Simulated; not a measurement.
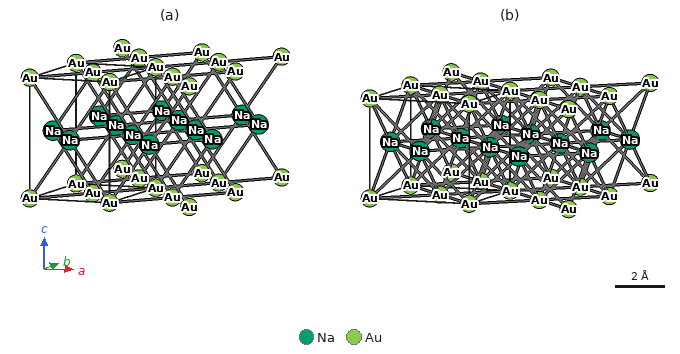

The structure of a crystal of NaAu (a generated structure, set up in Cmmm) before (left) and after (right) a relaxation, at one scale.

Style: ball-and-stick. Shown: the conventional cell (2 times the calculation's cell), repeated 2 × 2 × 1 with one cell outlined, slightly off an axis. Lengths and directions refer to the drawn axes.

All numbers below come from an electronic-structure code, DFT PBE, scalar-relativistic, plane waves, PAW.

Input
```yaml
crystal:
  lattice:
    - [1.7889724967, -2.5299891675, 0.0]
    - [1.7889724967, 2.5299891675, 0.0]
    - [0.0, 0.0, 5.0599783351]
  atoms:
    - { symbol: Na, position: [0.5, 0.5, 0.5] }
    - { symbol: Au, position: [0.0, 0.0, 0.0] }
basis:
  ecutwfc: 420
kpoints:
  mp_grid: { grid: [14, 14, 8] }
hamiltonian:
  xc: pbe
scf:
  occupations: { method: gaussian, width: 0.1 }
output:
  forces: true
  stress: true
  eigenvalues: true
relax:
  adjacent_minimum: "off"
  f_tol: 0.005
  max_steps: 80
  cell: { stress_tol: 0.05 }
```

> What changed between the two?

The energy falls by 0.254 eV per cell of the calculation in 12 accepted moves (16 points after the start). All forces vanish by symmetry, so only the cell relaxes. The pressure goes from −3.85 to 0.02 GPa. The line search rejected the trial steps at points 9, 14 of the run. The SCF was repeated twice at an unchanged geometry on a basis and grid sized afresh for the cell, which shifted the energy by 6.7 meV per cell of the calculation at most. The atoms keep their places relative to the cell (all moves are under 0.005 Å). The volume changes by −8.8 %, with a 3.578 → 4.462 Å (+24.7 %), b 5.060 → 4.465 Å (−11.8 %), c 5.060 → 4.192 Å (−17.2 %). Among the contacts that change: Na1–Au2 3.578 → 3.062 Å, Na1–Na1 3.099 → 3.156 Å, Au2–Au2 3.099 → 3.156 Å, Na1–Au2 (another image) 3.099 → 3.061 Å. The space group (tolerance 0.01 Å) goes from Cmmm (No. 65) to P4/mmm (No. 123). The run took roughly 6 core-minutes on a shared host.
